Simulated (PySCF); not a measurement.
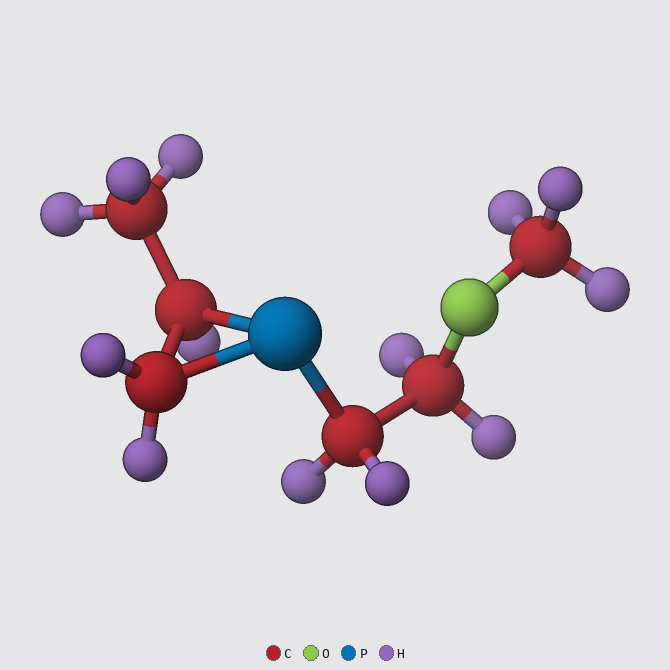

The geometry was computed by an optimisation with GFN2-xTB. No frequency run is at hand to confirm it as a minimum. Properties computed with PBE0/pcSseg-1, gas phase (PySCF 2.14.0).

> Give the HOMO energy (Kohn–Sham orbital) at this level.

−6.62 eV.

> What is the dipole moment?

2.29 D.

> Estimate the LUMO energy (Kohn–Sham orbital).

0.98 eV.

The geometry is semi-empirical. Around P such bond lengths and angles can be off by a tenth of an ångström or more and by several degrees, and values that hang on the shape move with them.

Run time: the PBE0/pcSseg-1 NMR shielding run behind this (21 atoms in its input) took 50 s of wall time on one thread (processor not recorded).
